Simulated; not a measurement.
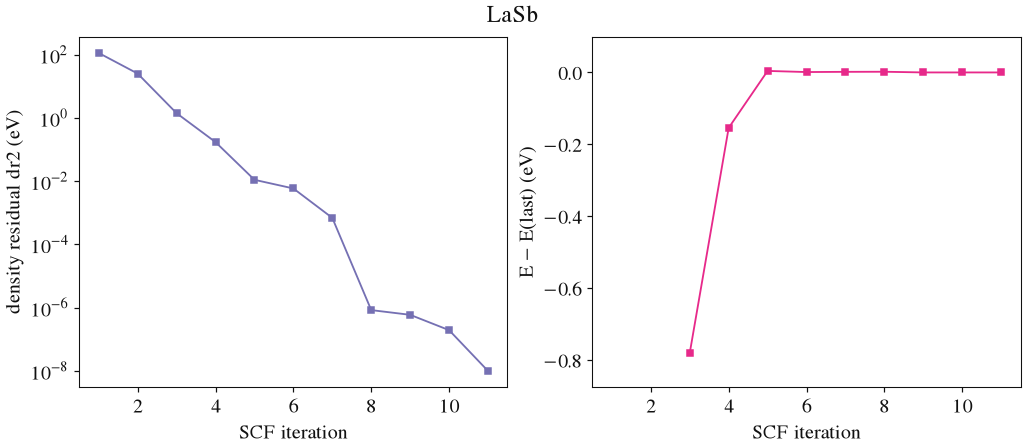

The plot shows the SCF iterations of a calculation: density residual dr2, Harris–Foulkes energy less its last value. The starting density is a sum of atomic densities corrected by a trained network. The first two energies lie far off the scale and aren't drawn.

LaSb (2 atoms in the cell), run with an electronic-structure code.

```
crystal:
  lattice:
    - [0.0, 3.2449990147, 3.2449990147]
    - [3.2449990147, 0.0, 3.2449990147]
    - [3.2449990147, 3.2449990147, 0.0]
  atoms:
    - { symbol: La, position: [0.5, 0.5, 0.5] }
    - { symbol: Sb, position: [0.0, 0.0, 0.0] }
basis:
  ecutwfc: "120 eV"
  ecutrho_ratio: 4
kpoints:
  mp_grid: { grid: [10, 10, 10] }
hamiltonian:
  xc: pbe
scf:
  occupations: { method: gaussian, width: 0.05 }
  max_iter: 50
output:
  forces: true
  stress: true
```

Run as:
```bash
dft run input.yaml --threads 4 --pin off --max-ram 9216MiB --backend cpu --events-out ev --progress --plain --runs-dir out
```

How did this run end?

Answer. The run converged; it took 11 iterations. The residual falls at every step.

What is the residual at the start and at the end?

Answer. It starts near 100 and ends near 10⁻⁸ eV.

Is anything amiss with this input?

Answer. The input holds a fault (a cutoff far too low). The SCF closed all the same, which doesn't make the results meaningful for the real system.

The run behind this (2 atoms in its input) took 0.51 s of wall time on 4 threads of Arm Neoverse V1, with a peak memory of 0.28 GiB. The host was shared, so the time is rough. The program was a development build.
